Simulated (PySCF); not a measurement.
# C2H6AlN: what the fields show

Input

```
{"job": {"kind": "inter", "xc": "wB97M-D3(BJ)", "basis": "def2-TZVPD", "pairs": false}, "charge": 0, "multiplicity": 1, "parts": [{"atoms": "0-3", "charge": 0, "multiplicity": 1}, {"atoms": "4-9", "charge": 0, "multiplicity": 1}]}
Al     0.032949     0.394867     0.080460
H     -0.706973     1.815405     0.129517
H      1.635962     0.394471     0.103639
H     -0.696905    -0.792298    -0.711682
C     -0.745911    -1.040131     4.414572
C     -0.506062    -0.586045     3.063447
N     -0.315611    -0.226158     1.987055
H      0.207424    -1.107590     4.955972
H     -1.406709    -0.331323     4.931657
H     -1.221713    -2.029842     4.393636
```

Command:

```sh
OMP_NUM_THREADS=1 python cluster_run.py task.json out
```

Geometry: PBE0-D3(BJ)/def2-SVPD.

All numbers below come from PySCF, wB97M-D3(BJ)/def2-TZVPD, SCF density, gas phase.

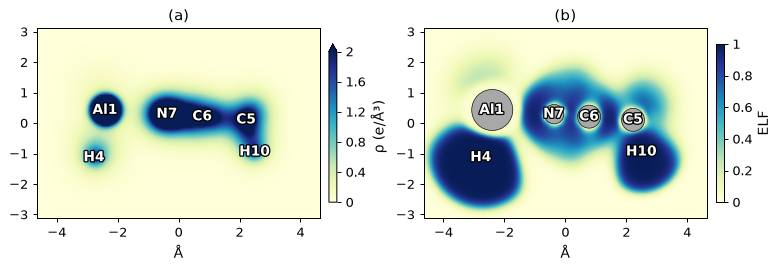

Figure 1. (a) electron density; (b) electron localisation function on the plane of atoms H4, Al1 and N7. Grey discs cover the atomic cores in the ELF map.

Question: What do the fields say about this system?

Answer: Atoms in the plane: Al, H, C and N. C–N (1.15 Å): ρ at the midpoint is about 3.7 e/Å³; the ELF peaks at about 0.85 between the atoms (a multiple bond). C–C (1.45 Å): ρ at the midpoint is about 1.9 e/Å³; the ELF peaks at about 0.95 between the atoms: a covalent bond. Al–N (2.04 Å): the density is about 0.43 e/Å³ at the midpoint; the ELF peaks at about 0.95 in the valence shell of N, 0.7 Å from its nucleus, and is about 0.65 at the midpoint. C–H (1.10 Å): the density is about 2 e/Å³ at the midpoint; the ELF climbs to about 1 towards the hydrogen, as it does in any bond to H: a covalent bond by its length. Al–H (1.60 Å): ρ is about 0.52 e/Å³ halfway; the ELF climbs to about 1 towards the hydrogen.

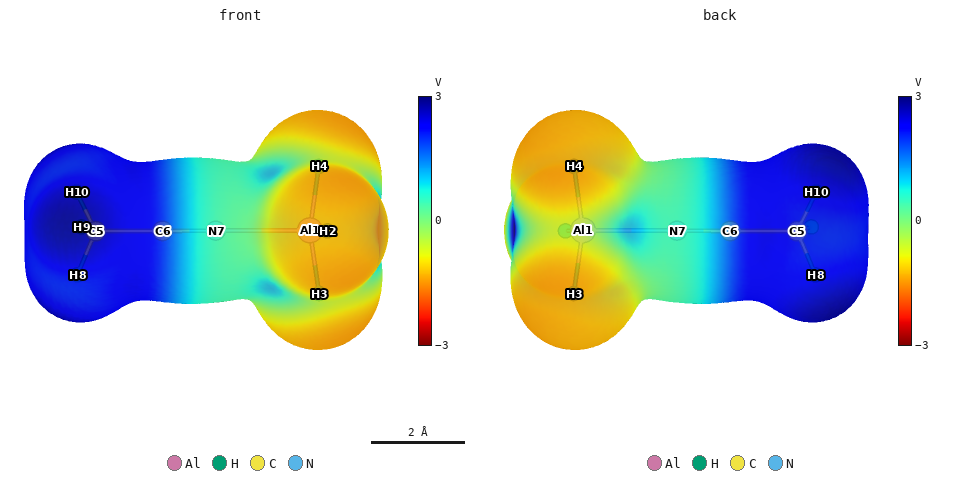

Figure 2. The electrostatic potential painted on the density surface at 0.004 e/bohr³, seen from the front and from behind; the colour scale runs from red (negative) to blue (positive).

Question: Where is the surface potential most negative and most positive?

Answer: The most negative region (about −1.4 V) lies over H2, H3 and H4, the most positive (about +2.9 V) over Al1, H8, H9 and H10.

Question: How polar is the molecule by this calculation?

Answer: Its dipole moment is 8.53 D.

The PySCF run behind this (10 atoms in its input) took 69 s of wall time on one thread of Arm Neoverse V1, with a peak memory of 0.66 GiB. The host was shared with other jobs.
